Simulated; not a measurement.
# 1T-HgI2 monolayer in a perpendicular field, part 2 of 2

What dipole does a perpendicular field induce in the 1T-HgI2 monolayer, and does the gap follow? A positive field points along +c.

Plane-wave DFT, PBE-D3(BJ), built-in PAW.

So far. Step 2 (Relaxation): The lattice constant a goes from 3.708 to 4.285 Å.

### 3. Single point, field 0

A sawtooth potential applies the field, turning back in the middle of the vacuum. With the dipole correction the typed value is the field outside the slab. The induced dipole is small, so the SCF threshold is tight.

The cell differs from the one that the last finished run ended in (c 37.371 → 21.521 Å).

Input file input.yaml:

```yaml
crystal:
  lattice:
    - [4.2850840619, 0.0, 0.0]
    - [-2.142542031, 3.710991655, 0.0]
    - [0.0, 0.0, 21.5211649653]
  atoms:
    - { symbol: I, position: [0.6666666667, 0.3333333333, 0.4181929749] }
    - { symbol: Hg, position: [0.0, 0.0, 0.5] }
    - { symbol: I, position: [0.3333333333, 0.6666666667, 0.5818070251] }
kpoints:
  mp_grid: { grid: [18, 18, 1] }
  band_path:
    path: [[0, 0, 0], [0.5, 0, 0], [0.33333333, 0.33333333, 0], [0, 0, 0]]
    npoints: 16
hamiltonian:
  xc: pbe
  dispersion: d3bj
scf:
  occupations: { method: fermi_dirac, width: 0.02585 }
  convergence: { dr2_threshold: 1.0e-10 }
efield:
  axis: 3
  dipole_correction: true
  ramp_position: 0.97
  ramp_width: 0.06
  amplitude: 0
output:
  dos: { projected: true, e_range: [-6, 5] }
  write_potential: true
  write_density: true
  volumetric_format: npy
  elf: true
```

On the command line:

```bash
> dft run input.yaml --threads 2 --pin off --max-ram 3072MiB --backend cpu --events-out ev --progress --plain --runs-dir out
```

Numbers of over 12 decimals in the logs are rounded to 6 here.

The log of the run:

```text
[...]
Crystal: 3 atoms, lattice volume = 342.228 Å³
Basis set: ecut = 420 eV, 6653 PW (Γ)
Bands: 33, of which v1, the nominal top of the filled ones, is band 27 counted from 1 (26 counted from 0)
Symmetry: 6 space group operations
k-points: 37 of 324 (time reversal used)
[...]
SCF iter   1: F=—  HF=-28840.692734 eV  |F-HF|=—  |Δ(HF+E_count)|=         —  Δρ=7.17e-4  dr2=6.01e-3  ethr=1.77e-3  p=0.000 e·Å  D=4.92e-15 V/Å  ΔV_dip=-0.00 eV  dr2_dipole=8.59e-11  V_vac-E_F(+/−)=5.34/5.34 eV  ⟨swp⟩=13.4  Hψ=7262  notcnv=0  defer=7
efield: sawtooth ramp at fractional position 0.9700 (set: `efield.ramp_position`, or a place that a band, a saddle search or an elastic batch's reference lends), width 0.0600; the density the first Hamiltonian is built on has a dipole p = 0.000 e·Å; the dipole correction subtracts the counter field D = 4.92e-15 V/Å, which shifts the + side's vacuum level by -0.00 eV against the − side's; the planar-averaged density in the ramp window peaks in size at 1.1e-5 e/Å³
[...]
SCF iter   2: F=—  HF=-28840.693187 eV  |F-HF|=—  |Δ(HF+E_count)|=   4.53e-4  Δρ=3.82e-4  dr2=8.52e-4  ethr=1.11e-5  p=-0.000 e·Å  D=-2.66e-6 V/Å  ΔV_dip=0.00 eV  dr2_dipole=7.41e-12  V_vac-E_F(+/−)=5.38/5.38 eV  ⟨swp⟩=3.4  Hψ=2431  notcnv=0  defer=53
[...]
SCF iter  10: F=-28840.693250 eV  HF=-28840.693250 eV  |F-HF|=1.46e-11  |Δ(HF+E_count)|=  1.49e-10  Δρ=6.56e-8  dr2=1.85e-11  ethr=1.00e-12  p=-0.000 e·Å  D=-5.92e-9 V/Å  ΔV_dip=0.00 eV  dr2_dipole=3.08e-14  V_vac-E_F(+/−)=5.37/5.37 eV  ⟨swp⟩=10.8  Hψ=4464  notcnv=0
SCF 1 converged in 10 iterations: F = -28840.693250 eV  dr2 = 1.85e-11
[...]
NSCF: frozen V_eff on 49 k-points
efield: sawtooth ramp at fractional position 0.9700 (kept from the solve that this one continues, or follows in the run), width 0.0600; the density the first Hamiltonian is built on has a dipole p = -0.000 e·Å; the dipole correction subtracts the counter field D = -5.92e-9 V/Å, which shifts the + side's vacuum level by +0.00 eV against the − side's; the planar-averaged density in the ramp window peaks in size at 9.2e-6 e/Å³
[...]
SCF converged after 10 iterations
Free energy (F): -28840.693250 eV
[...]
Internal energy: -28840.693250 eV  (E = F + TS)
E sigma→0 (E₀):  -28840.693250 eV
Fermi energy:    -1.327944 eV
Dipole field:    D = -0.000000 V/Å  (p = -0.000000 e·Å, saw-weighted, corrected)
Work function:   Φ+ = 5.3689 eV   Φ− = 5.3689 eV
Levels:          The Fermi level and band energies are counted from a zero that moves with the ramp; work functions are not
[...]
--- Band table (eV; the first three rows and the last of 37) ---
  k-point 0: bands = [... 23 lower, -2.5615, -2.5615, -2.0143, -2.0143, -0.1929, 2.3372, 3.6457, 3.6564, ... 2 higher]
  k-point 1: bands = [... 23 lower, -2.6858, -2.5912, -2.1201, -2.0247, -0.1071, 2.4715, 3.5856, 3.6808, ... 2 higher]
  k-point 2: bands = [... 23 lower, -2.9818, -2.6770, -2.3906, -2.0519, 0.0676, 2.7842, 3.4372, 3.7519, ... 2 higher]
  k-point 36: bands = [... 23 lower, -4.3382, -4.2008, -2.6571, -2.6571, -0.1241, 3.8419, 3.8419, 5.3141, ... 2 higher]
```

Run time: 9.9 s. Hardware: 2 threads of AMD EPYC 9R45, shared host; peak memory 0.86 GiB.

Reading the cycles: dr2 is the Hartree energy of the density residual (eV), the measure of convergence; HF is the Harris–Foulkes estimate of the energy, which meets the free energy F at convergence.

This step gave:

```yaml
gap_on_the_k_mesh: 1.356 eV
dipole_along_the_normal: -3.52e-7 e·Å
gap_along_the_path: 1.356 eV
smallest_direct_gap_along_the_path: 1.579 eV
ionisation_energy_upper_face: 6.055 eV
electron_affinity_upper_face: 4.699 eV
gap_the_smaller_of_path_and_mesh: 1.356 eV
```

Running mean over a fixed 2.5 Å (it still follows the layers) of the planar mean; the ramp of the sawtooth is left out. Electron's electrostatic potential energy less the Fermi level against z:

| z (Å) | electron's electrostatic potential energy less the Fermi level (eV) |
| --- | --- |
| 3 | 5.37 |
| 4 | 5.37 |
| 5 | 5.37 |
| 6 | 5.33 |
| 7 | 4.60 |
| 8 | 2.24 |
| 9 | -0.519 |
| 10 | -2.96 |
| 11 | -3.29 |
| 12 | -2.10 |
| 13 | 0.835 |
| 14 | 3.39 |
| 15 | 5.17 |
| 16 | 5.36 |
| 17 | 5.37 |
| 18 | 5.37 |

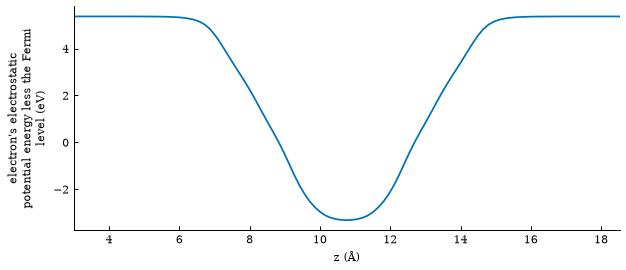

Electron's electrostatic potential energy less the Fermi level against z.

The density of states has structure finer than the step of the table below, so its rows give means over 0.5 eV, whole bins alone (the curve runs from -6 to 2.66 eV). Peaks (eV: height): -4.95: 12.4, -2.42: 14.1, -1.31: 8.58, -1.09: 13.4, -0.93: 5.58, 1.20: 9.39, 1.50: 4.95.

The density of states by energy, zero at the Fermi level of the run, which the smearing sets inside the gap; means over each step:

| energy (eV) | density of states (states/eV a cell) |
| --- | --- |
| -5.5 | 0 |
| -5.0 | 2.88 |
| -4.5 | 1.21 |
| -4.0 | 0 |
| -3.5 | 1.41 |
| -3.0 | 2.01 |
| -2.5 | 4.17 |
| -2.0 | 3.26 |
| -1.5 | 3.95 |
| -1.0 | 5.12 |
| -0.5 | 0.195 |
| 0.0 | 0 |
| 0.5 | 0.141 |
| 1.0 | 2.32 |
| 1.5 | 1.66 |
| 2.0 | 0 |

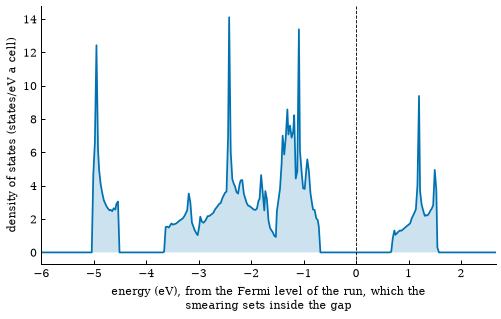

Density of states, plotted against energy.

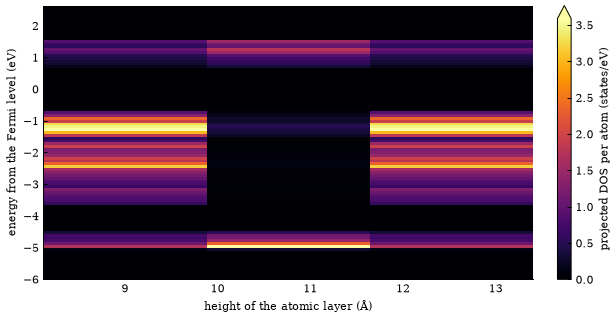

Projected DOS per atom over height of the atomic layer and energy from the Fermi level. Layers: I Hg I from below.

Electronic bands along the path, in eV, zero at the Fermi level of the run, which the smearing sets inside the gap:

| point | band 24 | band 25 | band 26 | band 27 | band 28 | band 29 | band 30 | band 31 |
| --- | --- | --- | --- | --- | --- | --- | --- | --- |
| Γ | -1.23 | -1.23 | -0.69 | -0.69 | 1.14 | 3.67 | 4.97 | 4.98 |
| M | -2.42 | -2.18 | -1.16 | -0.91 | 0.67 | 4.19 | 5.32 | 5.78 |
| K | -3.01 | -2.87 | -1.33 | -1.33 | 1.20 | 5.17 | 5.17 | 6.64 |
| Γ | -1.23 | -1.23 | -0.69 | -0.69 | 1.14 | 3.67 | 4.97 | 4.98 |

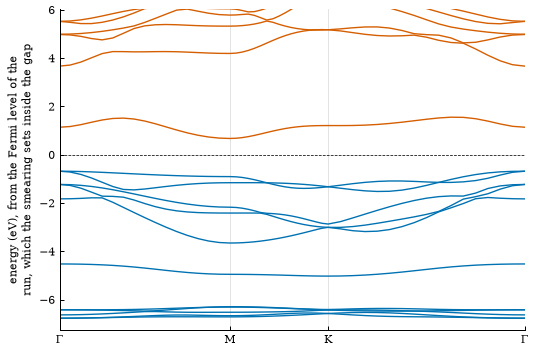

Electronic bands along the path; lines of filled and empty bands in two colours.

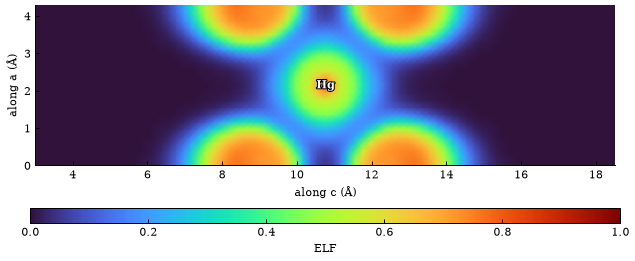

ELF in the ca plane at fractional y = 0.000, with atoms of Hg within 0.2 Å of it. It is the smooth field of the valence electrons, not physical close to the nuclei. The map starts off the cell's origin, so that atoms lie inside it. The far vacuum is left out of the map.

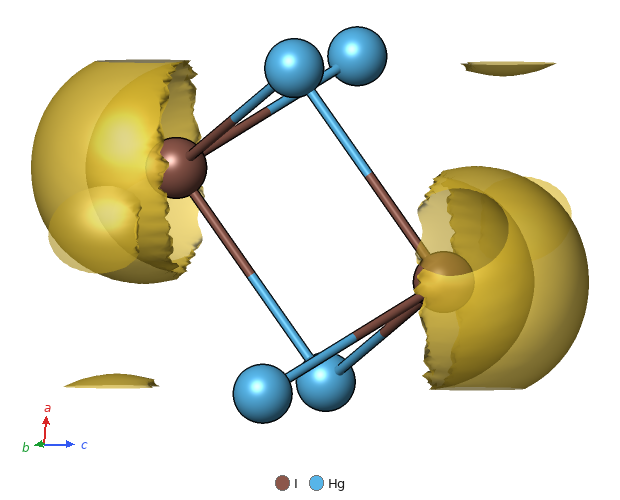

Surface of ELF = 0.72.

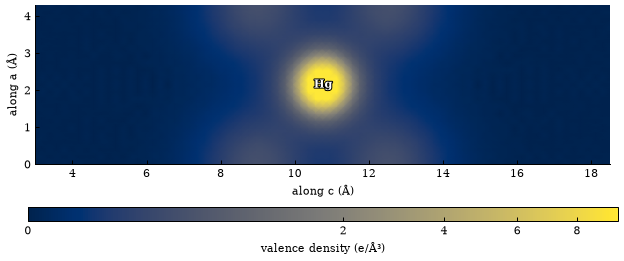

Valence density in the ca plane at fractional y = 0.000, with atoms of Hg within 0.2 Å of it. It is the smooth field of the valence electrons, not physical close to the nuclei. The map starts off the cell's origin, so that atoms lie inside it. The colour scale is stretched toward low values. The far vacuum is left out of the map.

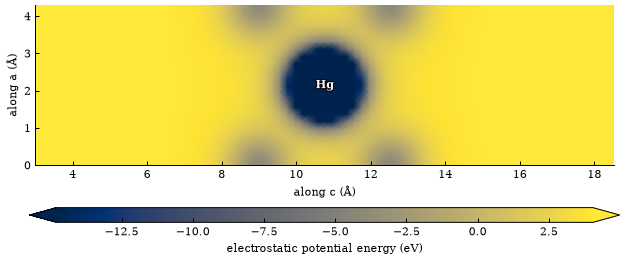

Electrostatic potential energy in the ca plane at fractional y = 0.000, with atoms of Hg within 0.2 Å of it. With pseudopotentials it is smooth inside the atoms' cores, unlike the true potential. The map starts off the cell's origin, so that atoms lie inside it. The far vacuum is left out of the map.

The gap is 1.36 eV, with the valence edge 6.06 eV and the conduction edge 4.70 eV under the upper vacuum level. Spin-orbit coupling, left out in this run, matters for the bands of elements this heavy.

### 4. Atoms held, field 0.1 V/Å

input.yaml, as its differences from that of step 3:

```diff
@@ -25,5 +25,4 @@
   ramp_width: 0.06
-  amplitude: 0
+  amplitude: 0.1
 output:
-  dos: { projected: true, e_range: [-6, 5] }
   write_potential: true
@@ -31,2 +30 @@
   volumetric_format: npy
-  elf: true
```

The log of the run:

```text
[...]
Crystal: 3 atoms, lattice volume = 342.228 Å³
Basis set: ecut = 420 eV, 6653 PW (Γ)
Bands: 33, of which v1, the nominal top of the filled ones, is band 27 counted from 1 (26 counted from 0)
Symmetry: 6 space group operations
k-points: 37 of 324 (time reversal used)
[...]
k-point 0: bands = [... 23 lower, -2.5624, -2.5624, -2.0144, -2.0144, -0.1936, 2.3360, 3.3803, 3.8853, ... 2 higher]
  k-point 1: bands = [... 23 lower, -2.6866, -2.5921, -2.1202, -2.0248, -0.1078, 2.4701, 3.3816, 3.8255, ... 2 higher]
  k-point 2: bands = [... 23 lower, -2.9822, -2.6778, -2.3908, -2.0521, 0.0669, 2.7814, 3.3524, 3.7379, ... 2 higher]
  k-point 36: bands = [... 23 lower, -4.3366, -4.2012, -2.6641, -2.6508, -0.1246, 3.8350, 3.8461, 5.3101, ... 2 higher]
[key lines of the parts left out:]
SCF converged after 11 iterations
Free energy (F): -28840.695728 eV
Fermi energy:    -1.328277 eV
Dipole field:    D = 0.026208 V/Å  (p = 0.049567 e·Å, saw-weighted, corrected)
```

Wall time 9.4 s (2 threads); peak memory 0.83 GiB.

The dipole is 0.0496 e·Å, and the gap 1.356 eV.

### 5. Single point, field -0.1 V/Å

input.yaml, as its differences from that of step 4:

```diff
@@ -25,3 +25,3 @@
   ramp_width: 0.06
-  amplitude: 0.1
+  amplitude: -0.1
 output:
```

The log of the run:

```text
[...]
Crystal: 3 atoms, lattice volume = 342.228 Å³
Basis set: ecut = 420 eV, 6653 PW (Γ)
Bands: 33, of which v1, the nominal top of the filled ones, is band 27 counted from 1 (26 counted from 0)
Symmetry: 6 space group operations
k-points: 37 of 324 (time reversal used)
[...]
k-point 0: bands = [... 23 lower, -2.5624, -2.5624, -2.0144, -2.0144, -0.1936, 2.3360, 3.3803, 3.8853, ... 2 higher]
  k-point 1: bands = [... 23 lower, -2.6866, -2.5921, -2.1202, -2.0248, -0.1078, 2.4701, 3.3816, 3.8255, ... 2 higher]
  k-point 2: bands = [... 23 lower, -2.9822, -2.6778, -2.3908, -2.0521, 0.0669, 2.7814, 3.3524, 3.7379, ... 2 higher]
  k-point 36: bands = [... 23 lower, -4.3366, -4.2012, -2.6641, -2.6508, -0.1246, 3.8350, 3.8461, 5.3101, ... 2 higher]
[key lines of the parts left out:]
SCF converged after 11 iterations
Free energy (F): -28840.695728 eV
Fermi energy:    -1.328277 eV
Dipole field:    D = -0.026208 V/Å  (p = -0.049567 e·Å, saw-weighted, corrected)
```

Wall time 9.4 s (2 threads); peak memory 0.83 GiB; 19 s of CPU time.

The dipole is -0.0496 e·Å, and the gap 1.356 eV.

### 6. Response, atoms held

This step: plane-wave DFT, PBE-D3(BJ), built-in PAW; response to a field along the normal, atoms held.

The dipoles give the slope, and the difference of two potentials shows where the field is screened.

Numbers from this step:

```yaml
equivalent_conductor_thickness_p_eps_0ae: 5.640 Å
distance_between_the_outer_atoms: 3.521 Å
```

Table of dipole of the cell by applied field:

| applied field (V/Å) | dipole of the cell (e·Å) |
| --- | --- |
| -0.1000 | -0.0496 |
| 0.0000 | -3.5e-7 |
| 0.1000 | 0.0496 |

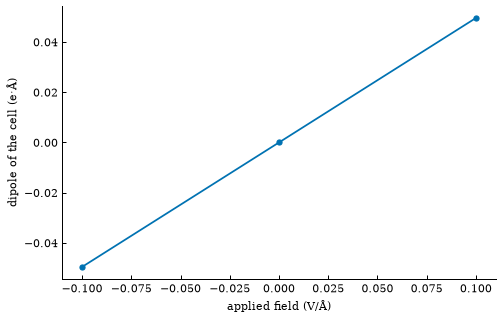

Dipole of the cell against applied field.

Local field over the applied field, running mean. From the potentials at -0.1 and 0.1 V/Å; running mean over 2.5 Å. The local field over applied field by z:

| z (Å) | local field over applied field |
| --- | --- |
| 5 | 0.995 |
| 6 | 0.959 |
| 7 | 0.779 |
| 8 | 0.444 |
| 9 | 0.156 |
| 10 | 0.0858 |
| 11 | 0.0852 |
| 12 | 0.0977 |
| 13 | 0.272 |
| 14 | 0.613 |
| 15 | 0.892 |
| 16 | 0.984 |
| 17 | 0.998 |

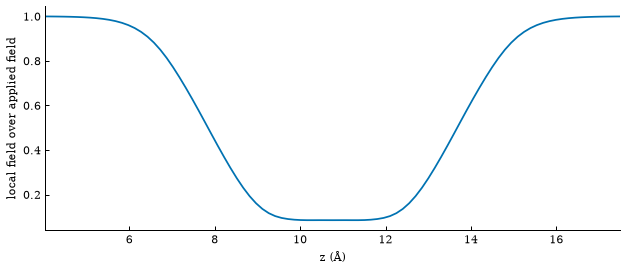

Local field over applied field against z.

Electrons, planar mean, per unit field. Table of induced electron density by z:

| z (Å) | induced electron density (e/Å³ per V/Å) |
| --- | --- |
| 5 | 2.1e-5 |
| 6 | 2.0e-4 |
| 7 | 0.00134 |
| 8 | 0.00324 |
| 9 | 8.8e-4 |
| 10 | -7.0e-4 |
| 11 | 5.4e-4 |
| 12 | -6.1e-5 |
| 13 | -0.00150 |
| 14 | -0.00277 |
| 15 | -5.6e-4 |
| 16 | -6.9e-5 |
| 17 | -6.7e-6 |

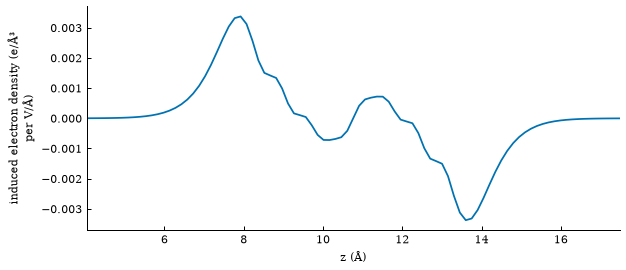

Induced electron density, plotted against z.

The smaller of the gaps on the path and on the k-mesh, counted as 0 under 0.03 eV. The gap stays at 1.36 eV for applied field from -0.1 to 0.1 V/Å.

By hand: between -0.1 and 0.1 V/Å the dipole changes by 0.09913 e·Å, a slope of 0.4957 e·Å²/V. A perfect conductor of thickness t has p = ε₀AEt, so t = 180.95 × 0.4957 / 15.902 = 5.64 Å (e/ε₀ = 180.95 V·Å, A in Å²).

The induced dipole is that of a conductor 5.64 Å thick.

### 7. Results

- gap without field: 1.36 eV
- ionisation energy, upper face: 6.06 eV
- electron affinity, upper face: 4.70 eV
- equivalent conductor thickness, atoms held: 5.64 Å

The induced dipole equals that of a perfect conductor 5.64 Å thick, while the outer atoms lie 3.52 Å apart; an out-of-plane ε follows only once a thickness t is chosen, by 1 − 1/ε = 5.64 Å / t. The gap stays within 0.01 eV of 1.36 eV over the fields run, up to 0.1 V/Å in size. Semilocal functionals give gaps that are too small, and excitons are not included. Spin-orbit coupling is left out, which matters for the bands of elements this heavy.

[Logs are printed without paths, hosts, clocks, repeated set-up lines and the standing remarks that a program may print on its own settings, such as how far it seeks lower states.]

[Hosts, paths, dates, database ids (printed as entryN), source tags and the programs' standing remarks are cut or masked in the printed files.]

[Maps of the electrostatic potential energy from the program leave out the sawtooth potential of an applied field or a dipole correction, so their vacuum need not be flat; planar profiles and work functions include it.]
